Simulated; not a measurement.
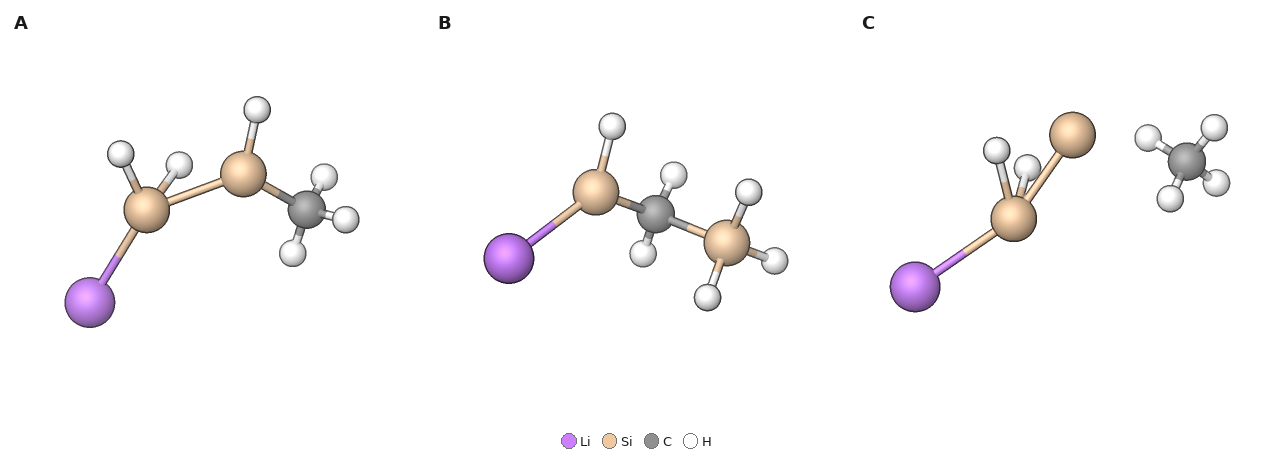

3 stationary structures of one formula. State: charge +1, singlet. Geometries: PBE-D4/def2-SVP. Electronic energies: PBE-D4/def2-SVP, without zero-point energy. No frequency run is at hand to confirm each as a minimum. Each is one conformer, not always the lowest.

Question: Which is lowest in energy, and by how much?

Answer: A is lowest; B lies 6.2 kcal/mol above it, C lies 24.7 kcal/mol above it.

Timing: 3 timed runs behind this (inputs of 10 atoms) took 22 to 44 s of wall time each, on 2 threads of Arm Neoverse V1. The hosts were shared with other jobs. The program was a development build.
